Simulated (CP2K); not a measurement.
**r2SCAN/aug-cc-pVTZ run of LiBr (SMILES [Li][Br])**

What is the energy change on altering one bond length of LiBr at r2SCAN/aug-cc-pVTZ? 

Program for the calculation: CP2K 2026.2.

4 further runs of the same task are left out: 4 that didn't finish.

**1. Starting point**

LiBr: 2 atoms, total charge 0, spin state singlet. SMILES: `[Li][Br]`. The coordinates come from a PBE0-D4/def2-TZVP relaxation.

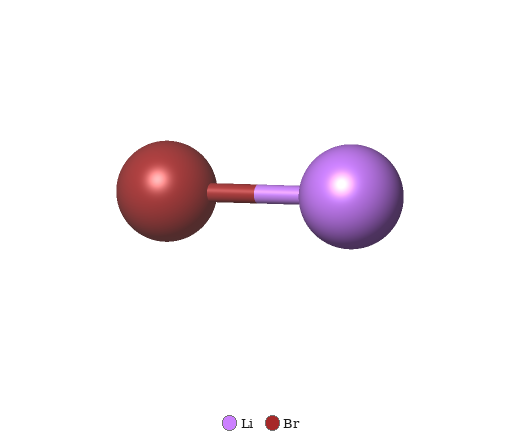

Viewed from a chosen angle; lithium purple, bromine red.

**2. A single-point energy at r2SCAN/aug-cc-pVTZ**

File molecule.xyz:

```xyz
2

Li    -0.910300     0.277700    -0.476100
Br     0.939700    -0.337900     0.480100
```

File mol.inp:

```
&GLOBAL
   PROJECT_NAME mol
   RUN_TYPE ENERGY
   PRINT_LEVEL MEDIUM
&END

&FORCE_EVAL
   METHOD QS
   &DFT
      BASIS_SET_FILE_NAME ./aug_cc_pvtz.basis
      POTENTIAL_FILE_NAME POTENTIAL
      CHARGE 0
      MULTIPLICITY 1
      &QS
         METHOD GAPW
         EPS_DEFAULT 1.0E-10
      &END
      &MGRID
         CUTOFF 280
         REL_CUTOFF 50
         NGRIDS 4
      &END
      &POISSON
         PERIODIC NONE
         POISSON_SOLVER MULTIPOLE
      &END
      &SCF
         SCF_GUESS ATOMIC
         EPS_SCF 1.0E-07
         MAX_SCF 80
         ADDED_MOS 5
         &DIAGONALIZATION
            ALGORITHM STANDARD
         &END
         &MIXING
            METHOD DIRECT_P_MIXING
            ALPHA 0.4
         &END
      &END
      &XC
         &XC_FUNCTIONAL
            &MGGA_X_R2SCAN
            &END
            &MGGA_C_R2SCAN
            &END
         &END
      &END
      &PRINT
         &MOMENTS
            PERIODIC F
            REFERENCE COM
            MAX_MOMENT 1
         &END
         &MO ON
            ENERGIES T
            OCCUPATION_NUMBERS T
            NDIGITS 6
            &EACH
               QS_SCF 0
            &END
            ADD_LAST NUMERIC
         &END
         &LOWDIN ON
         &END
         &HIRSHFELD OFF
         &END
      &END
   &END
   &SUBSYS
      &CELL
         ABC [angstrom] 12.8 11.6 12
         PERIODIC NONE
      &END
      &TOPOLOGY
         COORD_FILE_NAME molecule.xyz
         COORD_FILE_FORMAT XYZ
         &CENTER_COORDINATES
         &END
      &END
      &KIND Li
         BASIS_SET aug-cc-pVTZ
         POTENTIAL ALL
         LEBEDEV_GRID 194
         RADIAL_GRID 100
      &END
      &KIND Br
         BASIS_SET aug-cc-pVTZ
         POTENTIAL ALL
         LEBEDEV_GRID 194
         RADIAL_GRID 100
      &END
   &END
&END
```

Started as:

```
$ OMP_NUM_THREADS=1 cp2k.psmp -i mol.inp > mol.out 2>&1
```

What it wrote:

```text
CP2K| version string:                                       CP2K version 2026.2
[...]
 GLOBAL| Method name                                                        CP2K
[...]
 GLOBAL| Run type                                                         ENERGY
[...]
 DFT| Spin restricted Kohn-Sham (RKS) calculation                            RKS
 DFT| Multiplicity                                                             1
[...]
 DFT| Charge                                                                   0
[...]
 FUNCTIONAL| MGGA_X_R2SCAN:
[...]
 FUNCTIONAL| MGGA_C_R2SCAN:
[...]
 QS| Method:                                                                GAPW
[...]
 QS| Density cutoff [a.u.]:                                                140.0
[...]
 QS| Relative density cutoff [a.u.]:                                        25.0
[...]
                             - Atoms:                                          2
[...]
                             - Spherical basis functions:                    105
[...]
 Number of electrons:                                                         38
[...]
     1 P_Mix/Diag. 0.40E+00    3.0     0.60093798     -2581.7280737005 -2.58E+03
[...]
    17 DIIS/Diag.  0.19E-07    3.2     0.00000004     -2581.7812215703  2.79E-10
  *** SCF run converged in    17 steps ***
[...]
  Overlap energy of the core charge distribution:               0.00000000375021
  Self energy of the core charge distribution:               -697.47937266091378
  Core Hamiltonian energy:                                  -2074.78833949160344
  Hartree energy:                                              68.28138197112200
  Exchange-correlation energy:                                 -8.82261091618769
[...]
                     Mulliken Population Analysis
 #  Atom  Element  Kind  Atomic population                           Net charge
       1     Li       1          2.583937                              0.416063
       2     Br       2         35.416063                             -0.416063
 # Total charge                             38.000000                  0.000000
[...]
  Dipole moment [Debye]
    X= -0.6149731E+01 Y=  0.2058213E+01 Z= -0.3179585E+01  Total=      7.2225469
 ENERGY| Total FORCE_EVAL ( QS ) energy [hartree]          -2581.781221570268372
[...]
```

Wall time 56 s (1 thread of Arm Neoverse V1, shared host); peak memory 1 GiB.

**3. The distorted shape at the same level**

File calc.inp:

```
&GLOBAL
    PROJECT_NAME calc
    RUN_TYPE ENERGY
    PRINT_LEVEL MEDIUM
&END GLOBAL

&FORCE_EVAL
    METHOD Quickstep
    &DFT
        BASIS_SET_FILE_NAME ./aug_cc_pvtz.basis
        POTENTIAL_FILE_NAME POTENTIAL
        CHARGE 0
        MULTIPLICITY 1
        &QS
            METHOD GAPW
            EPS_DEFAULT 1.0E-10
        &END QS
        &MGRID
            CUTOFF 280
            REL_CUTOFF 50
            NGRIDS 4
        &END MGRID
        &POISSON
            PERIODIC NONE
            POISSON_SOLVER MULTIPOLE
        &END POISSON
        &SCF
            SCF_GUESS ATOMIC
            EPS_SCF 1.0E-07
            MAX_SCF 80
            ADDED_MOS 5
            &DIAGONALIZATION
                ALGORITHM STANDARD
            &END DIAGONALIZATION
            &MIXING
                METHOD BROYDEN_MIXING
                ALPHA 0.3
                NBUFFER 4
            &END MIXING
        &END SCF
        &XC
            &XC_FUNCTIONAL
                &MGGA_X_R2SCAN
                &END MGGA_X_R2SCAN
                &MGGA_C_R2SCAN
                &END MGGA_C_R2SCAN
            &END XC_FUNCTIONAL
        &END XC
        &PRINT
            &MOMENTS
                PERIODIC F
                REFERENCE COM
                MAX_MOMENT 1
            &END MOMENTS
            &MO ON
                ENERGIES T
                OCCUPATION_NUMBERS T
                NDIGITS 6
                &EACH
                    QS_SCF 0
                &END EACH
                ADD_LAST NUMERIC
            &END MO
            &LOWDIN ON
            &END LOWDIN
            &HIRSHFELD OFF
            &END HIRSHFELD
        &END PRINT
    &END DFT
    &SUBSYS
        &CELL
            ABC [angstrom] 13.8 11.9 12.4
            PERIODIC NONE
        &END CELL
        &COORD
            UNIT bohr
            Li    -3.4682503     1.1064460    -1.8031956
            Br     1.7757756    -0.6385385     0.9072575
        &END COORD
        &TOPOLOGY
            &CENTER_COORDINATES
            &END CENTER_COORDINATES
        &END TOPOLOGY
        &KIND Li
            BASIS_SET aug-cc-pVTZ
            POTENTIAL ALL
            LEBEDEV_GRID 194
            RADIAL_GRID 100
        &END KIND
        &KIND Br
            BASIS_SET aug-cc-pVTZ
            POTENTIAL ALL
            LEBEDEV_GRID 194
            RADIAL_GRID 100
        &END KIND
    &END SUBSYS
&END FORCE_EVAL
```

Started as:

```
$ OMP_NUM_THREADS=1 cp2k.psmp -i calc.inp -o calc.out
```

What it wrote:

```text
CP2K| version string:                                       CP2K version 2026.2
[...]
 GLOBAL| Method name                                                        CP2K
[...]
 GLOBAL| Run type                                                         ENERGY
[...]
 DFT| Spin restricted Kohn-Sham (RKS) calculation                            RKS
 DFT| Multiplicity                                                             1
[...]
 DFT| Charge                                                                   0
[...]
 FUNCTIONAL| MGGA_X_R2SCAN:
[...]
 FUNCTIONAL| MGGA_C_R2SCAN:
[...]
 QS| Method:                                                                GAPW
[...]
 QS| Density cutoff [a.u.]:                                                140.0
[...]
 QS| Relative density cutoff [a.u.]:                                        25.0
[...]
                             - Atoms:                                          2
[...]
                             - Spherical basis functions:                    105
[...]
 Number of electrons:                                                         38
[...]
     1 NoMix/Diag. 0.30E+00    3.3     0.69603876     -2581.6132176627 -2.58E+03
[...]
    79 Broy./Diag. 0.30E+00    3.8     0.00000009     -2581.7299821663  3.93E-07
  *** SCF run converged in    79 steps ***
[...]
  Overlap energy of the core charge distribution:               0.00000000000000
  Self energy of the core charge distribution:               -697.47937266091378
  Core Hamiltonian energy:                                  -2074.92187107620293
  Hartree energy:                                              68.42451985759308
  Exchange-correlation energy:                                 -8.76142890562791
[...]
                     Mulliken Population Analysis
 #  Atom  Element  Kind  Atomic population                           Net charge
       1     Li       1          2.235421                              0.764579
       2     Br       2         35.764579                             -0.764579
 # Total charge                             38.000000                 -0.000000
[...]
  Dipole moment [Debye]
    X= -0.1033946E+02 Y=  0.3436674E+01 Z= -0.5352834E+01  Total=     12.1395251
 ENERGY| Total FORCE_EVAL ( QS ) energy [hartree]          -2581.729982166295031
[...]
```

Wall time 4.9 min (1 thread of Arm Neoverse V1, shared host); peak memory 1.5 GiB.

**4. Outcome**

Level: r2SCAN/aug-cc-pVTZ.

| quantity | value |
| --- | --- |
| first shape: total energy | -2581.78122 Eh |
| first shape: dipole moment | 7.22 D |
| first shape: HOMO energy | -5.83 eV |
| first shape: LUMO energy | -0.92 eV |
| first shape: HOMO–LUMO gap | 4.92 eV |
| distorted shape: total energy | -2581.72998 Eh |
| distorted shape: dipole moment | 12.14 D |
| distorted shape: HOMO energy | -4.65 eV |
| distorted shape: LUMO energy | -1.87 eV |
| distorted shape: HOMO–LUMO gap | 2.78 eV |
| energy change with the Li1–Br2 bond stretched from 2.172 to 3.257 Å | 1.394 eV |

**Reading.** With the Li1–Br2 bond stretched from 2.172 to 3.257 Å the energy rises by 1.39 eV (135 kJ/mol). The first shape isn't relaxed at this level, so the change isn't measured from a minimum.
